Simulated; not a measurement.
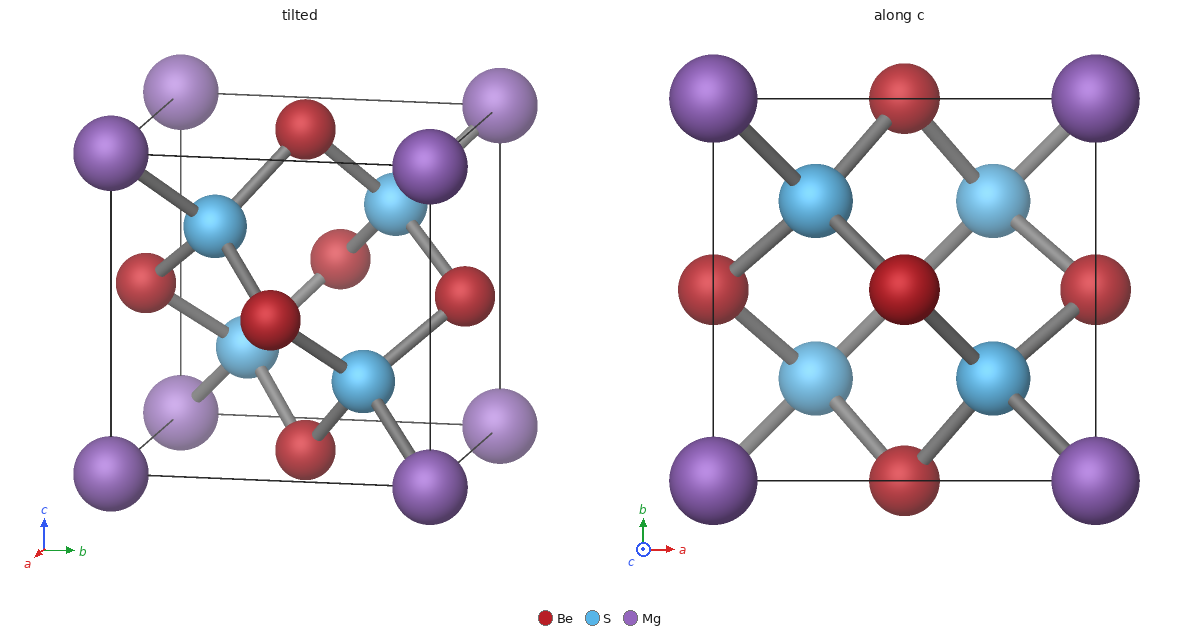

View slightly off an axis and along the c axis, drawn as a ball-and-stick model. The parallelepiped is the conventional unit cell.

MgBe₃S₄, space group P-43m (No. 215), a = 5.079 Å, b = 5.079 Å, c = 5.079 Å, α = 90.00°, β = 90.00°, γ = 90.00°. Provenance: a structure type filled with these elements by a generator (whether the compound takes this form wasn't checked). Earlier steps of the study, as a rule a relaxation of our own, may have changed the cell and positions, so they can lie some per cent off the listed ones. It was run through an electronic-structure code as a DFT input.

This one geometry was computed with an electronic-structure code (DFT, plane waves, PAW) at four levels of theory: PBE, HSE06, r2SCAN and PBE0. It was relaxed beforehand with r2SCAN.

> How does the band gap change with the level of theory?

PBE: a gap of 3.23 eV, direct; r2SCAN: a gap of 3.68 eV, direct; HSE06: a gap of 4.20 eV, direct; PBE0: a gap of 4.91 eV, direct.

> Collect the results in a table.

| level | cutoff (eV) | k-mesh of the run's cell | gap (eV) | pressure (GPa) |
| --- | --- | --- | --- | --- |
| PBE | 420 | 6×6×6 | 3.23 | 0.7 |
| HSE06 | 420 | 4×4×4 | 4.20 | -0.6 |
| r2SCAN | 500 | 6×6×6 | 3.68 | 0.0 |
| PBE0 | 420 | 4×4×4 | 4.91 | -0.6 |

Gaps are taken on the k-mesh, the band path or extra points of each run.

Time and hardware: 4 timed runs behind this (inputs of 8 atoms) needed 6.8 to 27 s of wall time each, on 2 threads of AMD EPYC 7R13 (Zen 3), plus one NVIDIA H100 GPU for 2 of the runs. For example: r2SCAN single point, 6.8 s on 2 threads; PBE0 single point, 27 s on one NVIDIA H100 GPU, with 2 threads. This isn't a like-for-like benchmark. The hosts were shared, and the program was a development build.
